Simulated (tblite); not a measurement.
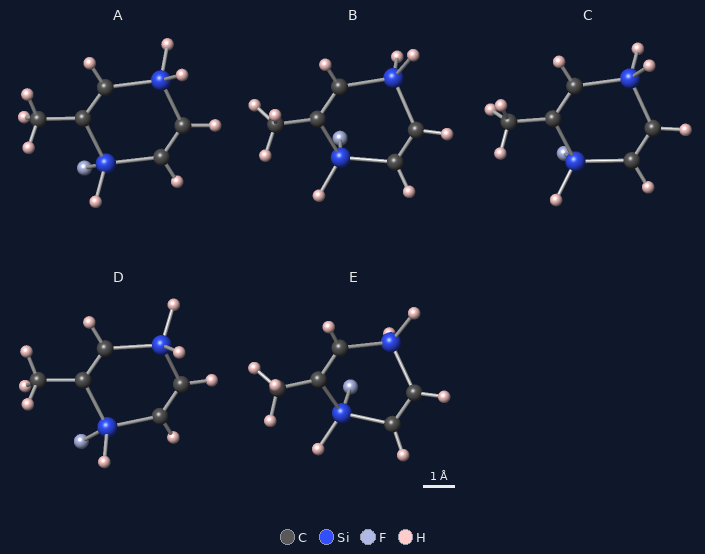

5 geometries from one relaxation of C$_{5}$H$_{9}$FSi$_{2}$, in shuffled order. The picture is a ball-and-stick view, seen at a tilt.

These are results of GFN2-xTB geometry optimisation, gas phase in tblite 0.8.0, not measurements. 

### Order the frames from highest to lowest energy.

E, B, C, A, D. They are steps 0, 28, 49, 71, 136, at +53.8 kJ/mol, +14.3 kJ/mol, +7.39 kJ/mol, +2.16 kJ/mol relative to the last. The largest move after the best rigid fit is that of the F atom, 2.25 Å. By element the largest moves are F 2.25 Å, H 2.01 Å, Si 0.78 Å, C 0.77 Å. Among the contacts that change: Si–Si 3.002 → 3.418 Å, F–Si 1.672 → 1.625 Å, C–H 1.123 → 1.089 Å, H–Si 1.439 → 1.472 Å. Among the angles between lasting bonds that change: C–C–Si 114.5° → 125.4°, F–Si–H 112.3° → 102.9°, Si–C–C 115.6° → 123.8°. Among other motions, torsion angles change about C–Si by about 70°, C–Si by about 70°, C–Si by about 70°. Over 136 geometry steps the energy falls by 53.8 kJ/mol.

Time and hardware: the GFN2-xTB geometry optimisation behind this (17 atoms in its input) needed 1.1 s of wall time on one thread of Arm Neoverse V1, with a peak memory of 0.18 GiB. The host was shared, so the time is rough.
